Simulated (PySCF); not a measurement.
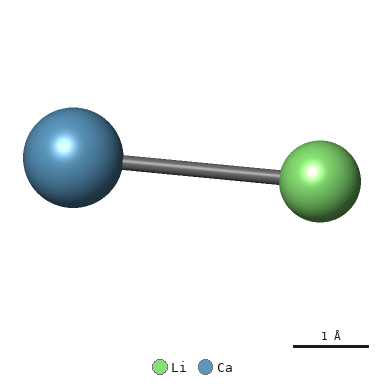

A diatomic species, drawn at its r2SCAN/STO-3G (UKS) bond length. State: neutral, doublet. Singly occupied orbitals: σ↑. Program: PySCF 2.14.0; non-relativistic.

Give the equilibrium distance, the harmonic wavenumber and the dissociation energy to ground-configuration atoms with CCSD/STO-3G (ROHF); HF/STO-3G (ROHF); r2SCAN/STO-3G (UKS).

The species is CaLi.

| level | r_e (Å) | ω_e (cm⁻¹) | D_e (eV) |
| --- | --- | --- | --- |
| CCSD/STO-3G (ROHF) | 3.411 | 199 | 0.30 |
| HF/STO-3G (ROHF) | 3.611 | 162 | 0.21 |
| r2SCAN/STO-3G (UKS) | 3.344 | 241 | 0.58 |
